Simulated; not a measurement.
# Run report: HfO$_{2}$, geometry relaxation (part 1 of 2)

System: HfO$_{2}$ (slab, 6 atoms in the cell).
Method: DFT PBE+D3(BJ), scalar-relativistic, plane waves, PAW, PAW set soft_1, no spin polarisation.

The input holds or restrains some coordinates. Forces given for the steps count only the free coordinates. Figures and captions count atoms from 1; the log counts them from 0 in places.

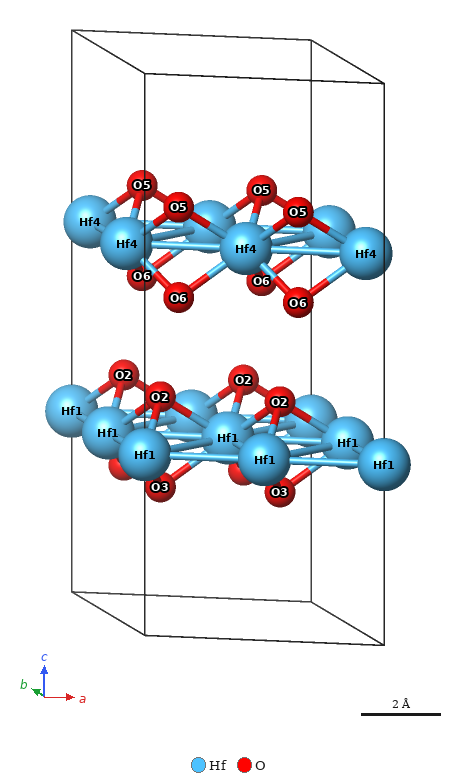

Fig. 1: The structure as given in the input (ball-and-stick view of the 2 × 2 repeat of the cell, with the vacuum cut short, seen slightly off an axis; atoms are numbered from 1 in the order of the input). An atom can appear more than once, as a periodic image.

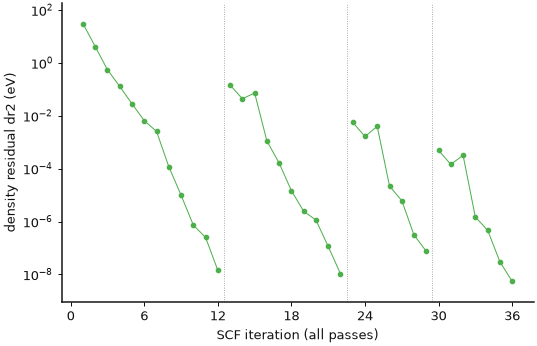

Fig. 2: Convergence of the self-consistent field: density residual dr2 against the SCF iteration. The dotted lines part the SCF passes of the relaxation: geometry steps, rejected trials and re-solves on a re-selected basis. The passes take 12, 10, 7 and 7 iterations.

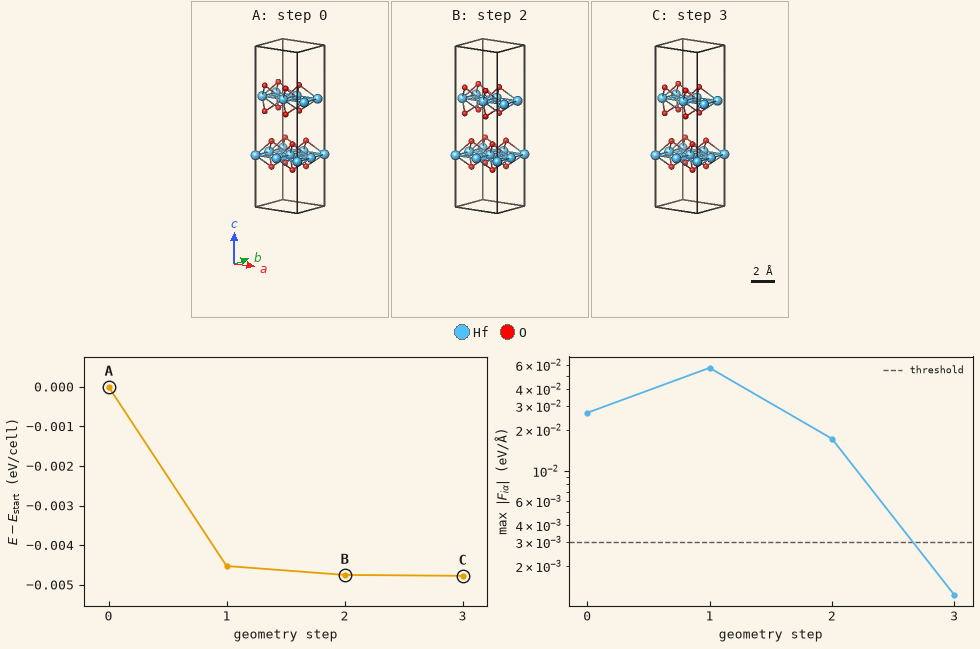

Fig. 3: Frames of the restrained relaxation (ball-and-stick view of the 2 × 2 repeat of the cell, with the vacuum cut short, seen slightly off an axis) above the curves, on which the letters mark them (the first geometry is step 0 here and step 1 in the log).

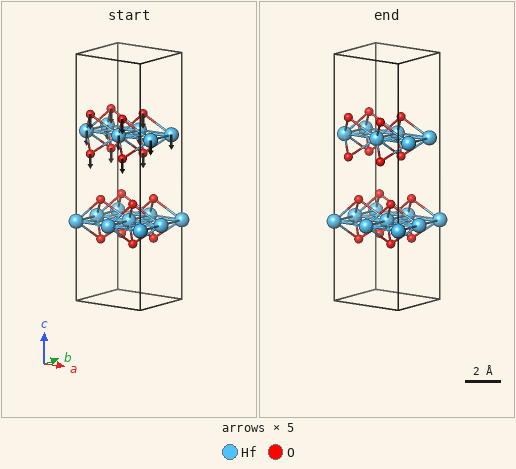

Fig. 4: Before (left) and after (right) the restrained relaxation, at one scale (ball-and-stick view of the 2 × 2 repeat of the cell, with the vacuum cut short, seen slightly off an axis). The black arrows give the displacements, magnified 5 times. The largest moves, 0.18 Å, are those of Hf4, O5 and O6. Largest moves by element: O 0.18 Å, Hf 0.18 Å. The cell doesn't change. Over 3 geometry steps the energy falls by 4.8 meV per cell of the calculation. Largest force component: 0.027 eV/Å at the start, 0.0012 eV/Å at the end. (Atoms are counted from 1 in the order of the input.)

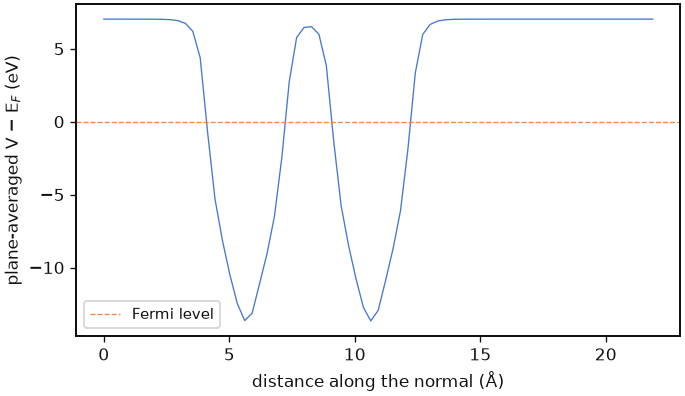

Fig. 5: Plane average of the electrostatic potential energy of an electron across the cell, from the Fermi level. The vacuum level lies 7.03 eV above the Fermi level.

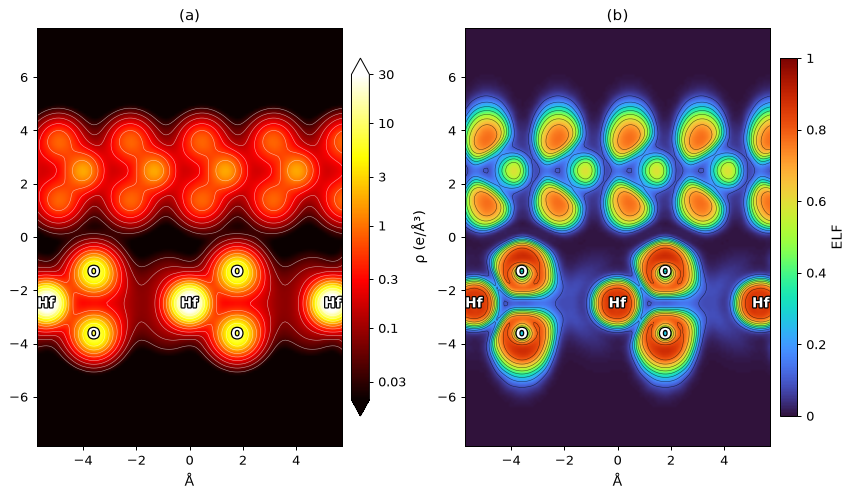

Fig. 6: (a) valence pseudo-density; (b) ELF on the (110) plane of the calculation cell, a cut from vacuum to vacuum. The section cuts through Hf and O sites. Hf–O (2.14 Å): ρ at the midpoint is about 0.64 e/Å³; the ELF peaks at about 0.80 in the valence shell of O, 0.6 Å from its nucleus, and drops to about 0.20 between the two atoms. The density dies away to nearly zero in the vacuum. The strong features right at Hf lie inside the PAW spheres (semicore, d or f shells) and say nothing about bonding. The fields are those of the smooth PAW valence density.

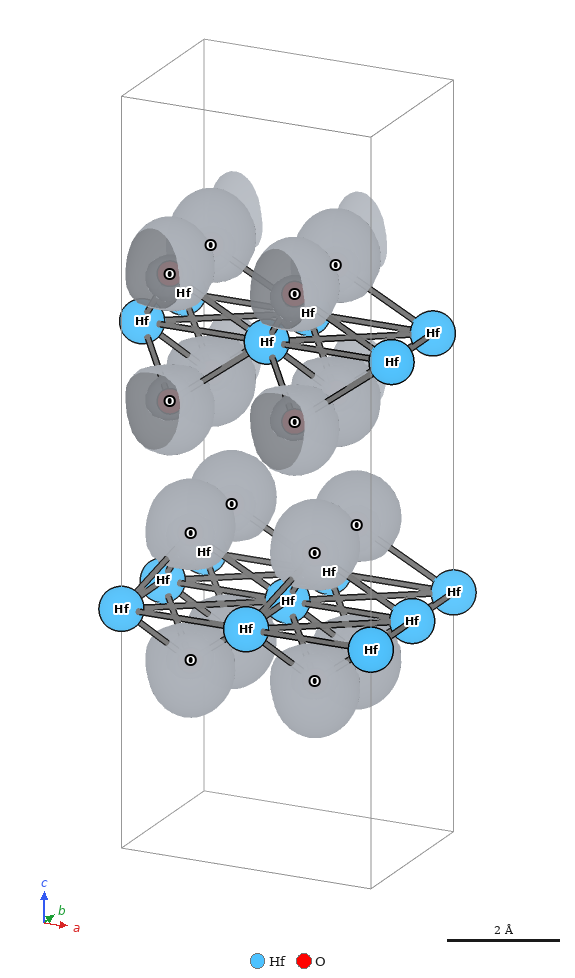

Fig. 7: Isosurface of the electron localisation function at 0.75 (grey), seen slightly off an axis. Core shells and regions of very low density are left out. Sticks mark near contacts. Along the contacts the grid gives the following. Hf–O (2.14 Å): the ELF peaks at about 0.80 in the valence shell of O, 0.6 Å from its nucleus, and drops to about 0.20 between the two atoms. Hf–Hf (3.11 Å): the ELF is about 0.15 at the midpoint.

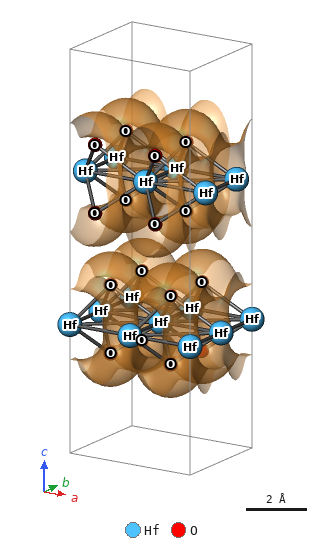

Fig. 8: Isosurface of the valence charge density (pseudo) at 0.15 e/Å³ (orange), seen slightly off an axis. Sticks mark near contacts. At this value the density is joined into sheets; it holds about 95 % of the electrons treated as valence (semicore included). On the grid the lowest density along these lines, outside the cores, is 0.63 e/Å³ (Hf–O, 2.14 Å) and 0.19 e/Å³ (Hf–Hf, 3.11 Å).

The input that produced these results follows, with the program's output.

Input file:
```yaml
crystal:
  lattice:
    - [3.1091093466, 0.0, 0.0]
    - [-1.5545546733, 2.6925676773, 0.0]
    - [0.0, 0.0, 22.1636671872]
  atoms:
    - { symbol: Hf, position: [0.0, 0.0, 0.2556685539] }
    - { symbol: O, position: [0.3333333333, 0.6666666667, 0.3081680574] }
    - { symbol: O, position: [0.3333333333, 0.6666666667, 0.2030349924] }
    - { symbol: Hf, position: [0.0, 0.5, 0.4888286098] }
    - { symbol: O, position: [0.3333333333, 1.1666666667, 0.5414623511] }
    - { symbol: O, position: [0.3333333333, 1.1666666667, 0.4363290196] }
basis:
  ecutwfc: 420
kpoints:
  mp_grid: { grid: [9, 9, 1] }
hamiltonian:
  xc: pbe
  pseudopotentials: { kind: paw, paw: { folder: soft_1 } }
  dispersion: d3bj
scf:
  occupations: { method: gaussian, width: 0.05 }
output:
  forces: true
  eigenvalues: true
  write_density: true
  write_potential: true
  elf: true
  volumetric_format: npy
relax:
  adjacent_minimum: "off"
  f_tol: 0.003
  max_steps: 20
  constraints: [{ site: 2 }, { sites: [0, 1, 3, 4, 5], fix: xy }]
efield:
  axis: 3
  dipole_correction: true
  ramp_width: 0.04
```

Launch command:
```bash
dft run input.yaml --threads 1 --pin off --max-ram 3072MiB --backend cpu --events-out ev --progress --plain --runs-dir out
```

What the program printed:
```
Engine: dft, x86_64-unknown-linux-gnu
Pseudopotentials: kind: paw
Pseudopotential: Hf, paw, valence charge 26, recommended cutoff 420 eV (normal), [file]
Pseudopotential: O, paw, valence charge 6, recommended cutoff 420 eV (normal), [file]
Functional definition: PBE
  parameter kappa = 0.804
  parameter beta = 0.06672455060314922
  exchange = pbe_x(kappa = kappa, mu = beta*pi^2/3)
  correlation = pbe_c(beta = beta)
Crystal: 6 atoms, lattice volume = 185.543 Å³
Basis set: ecut = 420 eV, 3615 PW (Γ), exchange–correlation on 48×48×300 points (8 copies of the dense FFT grid, shifted against one another)
Bands: 46, of which v1, the nominal top of the filled ones, is band 38 counted from 1 (37 counted from 0)
Symmetry: 2 space group operations
k-points: 25 of 81 (time reversal used)
Non-local potential: Hf, projectors of the file, l = 0: 3, l = 1: 2, l = 2: 2, l = 3: 3
Non-local potential: O, projectors of the file, l = 0: 2, l = 1: 2, l = 2: 1
PAW form: soft (Blöchl's): semilocal exchange-correlation on the pseudo side does not see the compensation charge
PAW one-centre angular grid: Hf, 590 points (default); XC on 64 Gauss nodes
PAW one-centre angular grid: O, 110 points (default); XC on 64 Gauss nodes
Initial density: superposition of atomic densities (neutral atoms: chi_scale 0, normalization atom)
Initial wavefunctions: pseudopotential atomic-orbital guess
Functional: x = pbe(κ = 0.804, μ = 0.2195149727645171), c = pbe(β = 0.06672455060314922)
SCF iter   1: F=—  HF=-33729.205995 eV  |F-HF|=—  |Δ(HF+E_count)|=         —  Δρ=1.21e-1  dr2=3.10e1  ethr=3.10e-3  p=-0.000 e·Å  D=-1.94e-8 V/Å  ΔV_dip=0.00 eV  dr2_dipole=3.65e-9  V_vac-E_F(+/−)=8.89/8.89 eV  ⟨swp⟩=5.4  Hψ=4391  notcnv=0  defer=5
efield: sawtooth ramp at fractional position 0.8522 (placed from the atoms, in the widest stretch of the axis that holds none; the zero of the levels goes with the place), width 0.0400; the density the first Hamiltonian is built on has a dipole p = -0.000 e·Å; the dipole correction subtracts the counter field D = -1.94e-8 V/Å, which shifts the + side's vacuum level by +0.00 eV against the − side's; the planar-averaged density in the ramp window peaks in size at 2.1e-6 e/Å³
preconditioner: auto → Resta (q_TF=auto, 2.351 Å⁻¹)  ε∞=2.7  [insulator: Δε(μ)=5.308 eV  Ē_g=17.744 eV  σ=0.050 eV  W_gap=1.00  n_scr=34 (ndim 8)  ℏωp=23.1 eV  f_vac=0.548  D(μ)=0.00/eV (n_scr^D=0)  ε∞_Penn≈2.7  vacuum switching on, ρ_ref=2.3e-2 e/Å³]
SCF iter   2: F=—  HF=-33722.203546 eV  |F-HF|=—  |Δ(HF+E_count)|=    7.00e0  Δρ=6.31e-2  dr2=4.14e0  ethr=3.10e-3  p=-0.000 e·Å  D=-1.94e-5 V/Å  ΔV_dip=0.00 eV  dr2_dipole=3.42e-10  V_vac-E_F(+/−)=7.54/7.54 eV  ⟨swp⟩=4.2  Hψ=3212  notcnv=0  defer=90
SCF iter   3: F=—  HF=-33721.356304 eV  |F-HF|=—  |Δ(HF+E_count)|=   8.47e-1  Δρ=1.96e-2  dr2=5.52e-1  ethr=3.10e-3  p=-0.000 e·Å  D=-3.53e-6 V/Å  ΔV_dip=0.00 eV  dr2_dipole=4.65e-10  V_vac-E_F(+/−)=7.56/7.56 eV  ⟨swp⟩=2.6  Hψ=2245  notcnv=0  defer=84
SCF iter   4: F=—  HF=-33721.331900 eV  |F-HF|=—  |Δ(HF+E_count)|=   2.44e-2  Δρ=7.92e-3  dr2=1.29e-1  ethr=7.26e-4  p=-0.000 e·Å  D=-5.97e-6 V/Å  ΔV_dip=0.00 eV  dr2_dipole=1.36e-8  V_vac-E_F(+/−)=7.30/7.30 eV  ⟨swp⟩=3.0  Hψ=2446  notcnv=0  defer=80
SCF iter   5: F=—  HF=-33721.274441 eV  |F-HF|=—  |Δ(HF+E_count)|=   5.75e-2  Δρ=3.15e-3  dr2=2.85e-2  ethr=1.70e-4  p=0.000 e·Å  D=2.02e-5 V/Å  ΔV_dip=-0.00 eV  dr2_dipole=1.38e-8  V_vac-E_F(+/−)=7.09/7.09 eV  ⟨swp⟩=3.0  Hψ=2268  notcnv=0  defer=81
SCF iter   6: F=—  HF=-33721.269820 eV  |F-HF|=—  |Δ(HF+E_count)|=   4.62e-3  Δρ=1.53e-3  dr2=6.55e-3  ethr=3.75e-5  p=-0.000 e·Å  D=-4.89e-6 V/Å  ΔV_dip=0.00 eV  dr2_dipole=5.56e-9  V_vac-E_F(+/−)=7.12/7.12 eV  ⟨swp⟩=2.4  Hψ=1896  notcnv=0  defer=80
SCF iter   7: F=—  HF=-33721.269571 eV  |F-HF|=—  |Δ(HF+E_count)|=   2.49e-4  Δρ=9.91e-4  dr2=2.57e-3  ethr=8.62e-6  p=0.000 e·Å  D=6.19e-6 V/Å  ΔV_dip=-0.00 eV  dr2_dipole=7.28e-10  V_vac-E_F(+/−)=7.07/7.07 eV  ⟨swp⟩=2.5  Hψ=2030  notcnv=0  defer=80
SCF iter   8: F=—  HF=-33721.269195 eV  |F-HF|=—  |Δ(HF+E_count)|=   3.75e-4  Δρ=2.40e-4  dr2=1.20e-4  ethr=3.38e-6  p=0.000 e·Å  D=2.52e-6 V/Å  ΔV_dip=-0.00 eV  dr2_dipole=2.16e-10  V_vac-E_F(+/−)=7.06/7.06 eV  ⟨swp⟩=2.0  Hψ=1355  notcnv=0  defer=81
SCF iter   9: F=—  HF=-33721.269289 eV  |F-HF|=—  |Δ(HF+E_count)|=   9.40e-5  Δρ=6.98e-5  dr2=9.98e-6  ethr=1.58e-7  p=0.000 e·Å  D=2.22e-5 V/Å  ΔV_dip=-0.00 eV  dr2_dipole=2.18e-8  V_vac-E_F(+/−)=7.06/7.06 eV  ⟨swp⟩=2.0  Hψ=1890  notcnv=0  defer=81
SCF iter  10: F=—  HF=-33721.269289 eV  |F-HF|=—  |Δ(HF+E_count)|=   3.36e-8  Δρ=1.79e-5  dr2=7.35e-7  ethr=1.31e-8  p=-0.000 e·Å  D=-4.07e-5 V/Å  ΔV_dip=0.00 eV  dr2_dipole=9.96e-8  V_vac-E_F(+/−)=7.05/7.05 eV  ⟨swp⟩=2.1  Hψ=2011  notcnv=0  defer=81
SCF iter  11: F=—  HF=-33721.269289 eV  |F-HF|=—  |Δ(HF+E_count)|=   7.74e-8  Δρ=1.07e-5  dr2=2.50e-7  ethr=2.96e-10  p=0.000 e·Å  D=2.44e-5 V/Å  ΔV_dip=-0.00 eV  dr2_dipole=3.54e-8  V_vac-E_F(+/−)=7.05/7.05 eV  ⟨swp⟩=20.9  Hψ=12548  notcnv=0
SCF iter  12: F=-33721.269289 eV  HF=-33721.269289 eV  |F-HF|=5.49e-9  |Δ(HF+E_count)|=   2.87e-8  Δρ=3.04e-6  dr2=1.43e-8  ethr=2.96e-10  p=0.000 e·Å  D=3.82e-6 V/Å  ΔV_dip=-0.00 eV  dr2_dipole=1.09e-9  V_vac-E_F(+/−)=7.05/7.05 eV  ⟨swp⟩=10.0  Hψ=8930  notcnv=0
SCF 1 converged in 12 iterations: F = -33721.269289 eV  dr2 = 1.43e-8
  greatest PAW one-centre occupation: 0.999 electrons in one spin orbital (limit 2), on the Hf atom at site 0 (counted from 0), in its partial waves of l = 0
relax step   1: F+E_penalty+E_count = -33721.26928906 eV  Δ(F+E_penalty+E_count) = +0.000e0 eV  max|allowed force component| = 2.681e-2 eV/Å  Δτ_max = 0.0000 Å  (12 SCF iters, dr2 threshold 2.25e-7 eV, accepted)
Initial density: handed on by an earlier stage of this run
Initial wavefunctions: those handed on with the density
iter 1 solved again at ethr=1.91e-4 eV; its pass at ethr=3.10e-3 eV (dr2=1.45e-1 eV) is discarded
```

Time and hardware: a run of the PBE+D3(BJ) relaxation behind this (6 atoms in its input) took 31 s on one thread of AMD EPYC 9R45 (Zen 5), with a peak memory of 0.53 GiB. The host was shared with other jobs. The program was a development build.
